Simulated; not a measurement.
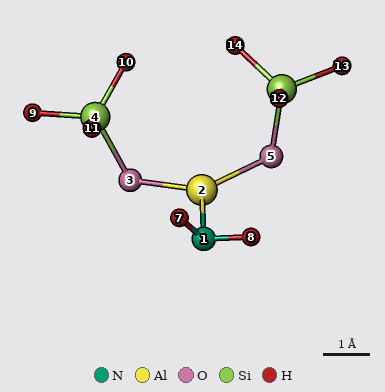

Starting structure of AlSi₂NH₈O₂ (coarse preliminary run). The picture is a ball-and-stick view, seen at a tilt.

The start comes from a force field.

These are results of an electronic-structure code, RKS PBE-D4/def2-SVP, not measurements.

Input
```yaml
crystal:
  periodic: [false, false, false]
  atoms:
    - {symbol: N, position_ang: [-0.634500, -1.334200, -2.048900]}
    - {symbol: Al, position_ang: [-1.092200, -0.277200, -0.495500]}
    - {symbol: O, position_ang: [-1.467900, -1.138600, 1.076100]}
    - {symbol: Si, position_ang: [0.163700, -1.369800, 1.843200]}
    - {symbol: O, position_ang: [-1.210200, 1.549800, -0.618900]}
    - {symbol: Si, position_ang: [0.385500, 2.171400, -0.393400]}
    - {symbol: H, position_ang: [0.243000, -1.783300, -1.867000]}
    - {symbol: H, position_ang: [-0.457500, -0.584400, -2.830800]}
    - {symbol: H, position_ang: [-0.088600, -2.236400, 3.057800]}
    - {symbol: H, position_ang: [0.636100, -0.097500, 2.340600]}
    - {symbol: H, position_ang: [1.026200, -2.037100, 0.950500]}
    - {symbol: H, position_ang: [1.336600, 1.515200, -1.313600]}
    - {symbol: H, position_ang: [0.343000, 3.626200, -0.683400]}
    - {symbol: H, position_ang: [0.804000, 1.966700, 1.012100]}
basis:
  gaussian: {orbitals: def2-SVP}
hamiltonian: {xc: pbe, dispersion: d4}
relax: {f_tol: 0.03, max_steps: 200}
```

Command:
```bash
dft run in.yaml --threads 4 --pin off --events-out ev --progress --plain --max-ram 11315MiB
```

### Where does the relaxation end?

The energy falls by 39.6 kcal/mol in 16 accepted moves (18 points after the start). Largest force component: 4.3 eV/Å at the start, 0.0014 eV/Å at the end. The line search rejected the trial steps at points 11, 14 of the run, counted from 0. The forces were under the threshold at step 13 (counted from 0), but the run went on from there. The atom that moves furthest after the best rigid fit is H7 (1.66 Å). Largest moves by element: H 1.66 Å, O 1.40 Å, Al 0.81 Å, Si 0.52 Å, N 0.44 Å. Near-neighbour distances that change, for instance: N1–Al2 1.934 → 1.766 Å, O3–Si4 1.818 → 1.659 Å, Al2–O3 1.831 → 1.709 Å, Si4–H11 1.409 → 1.506 Å. Among the angles between lasting bonds that change: Al2–O3–Si4 103.8° → 159.0°, Al2–O5–Si6 106.9° → 158.9°, Al2–N1–H8 103.7° → 124.5°. Among other motions, groups turn about Al2–O5 by about 95°, Al2–O3 by about 95°, O3–Si4 by about 60°. The run took 37 s on 4 threads of Arm Neoverse V1 (shared host).

The structure at the end:

```xyz
14

N    -1.0199   -1.3073   -2.2693
Al   -0.3853   -0.4865   -0.8401
O    -0.1694   -1.3643    0.6099
Si    0.2403   -1.6713    2.1884
O     0.0041    1.1749   -0.9298
Si    0.5403    2.6677   -0.4423
H    -1.2785   -2.2940   -2.3059
H    -1.1793   -0.8578   -3.1718
H    -0.9285   -2.2825    2.9150
H     0.6377   -0.4050    2.9049
H     1.3976   -2.6336    2.2467
H     1.8560    2.9895   -1.1015
H    -0.4603    3.7246   -0.8284
H     0.7324    2.7163    1.0529
```

After the run, drawn alike:

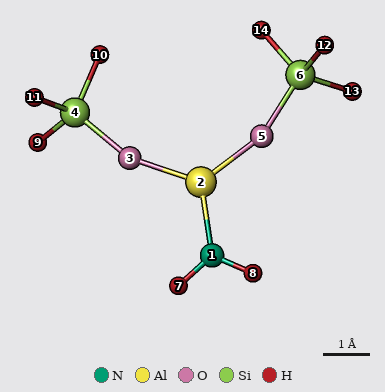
